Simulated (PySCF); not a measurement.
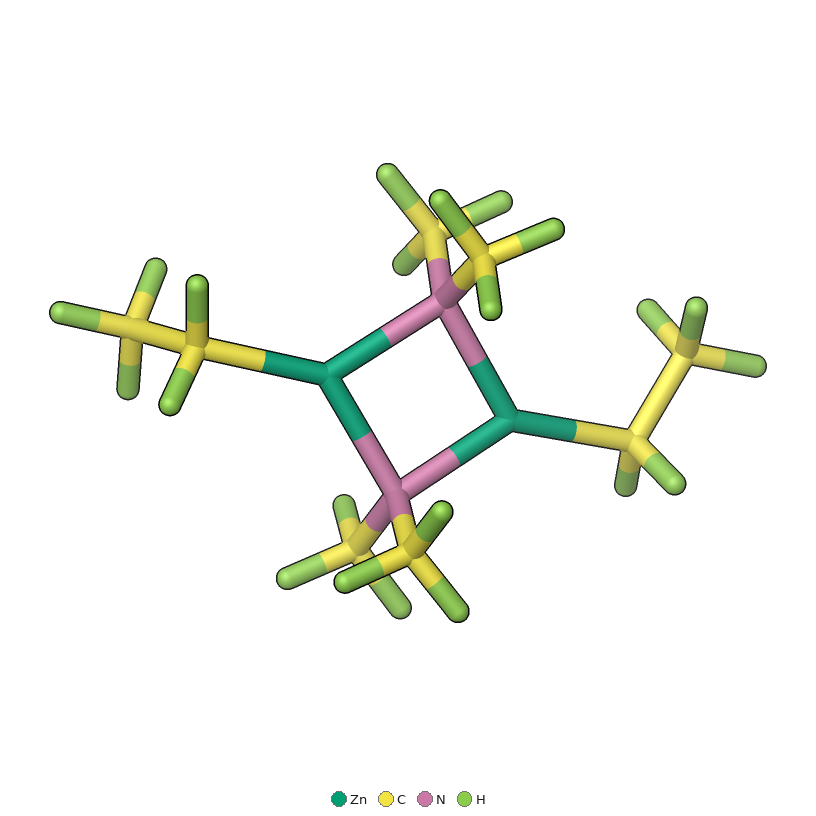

The computed structure is the end point of a PBE0-D3(BJ)/def2-SVP optimisation. No frequency run is at hand to confirm it as a minimum. Method: CAM-B3LYP/def2-SVPD, gas phase (PySCF 2.14.0). Excitations: vertical, linear response.

**Give the mean static polarisability at this level.**

161.3 bohr³.

**Estimate the lowest vertical singlet excitation.**

4.75 eV.

**Give the HOMO energy (Kohn–Sham orbital) at this level.**

−7.17 eV.

**What is the dipole moment?**

0.52 D.

Timing: the TDDFT CAM-B3LYP/def2-SVPD run behind this (34 atoms in its input) took 4.6 min (wall time) on 2 threads of Intel Xeon 6975P-C, with a peak memory of 4.6 GiB. The host was shared, so the time is rough.
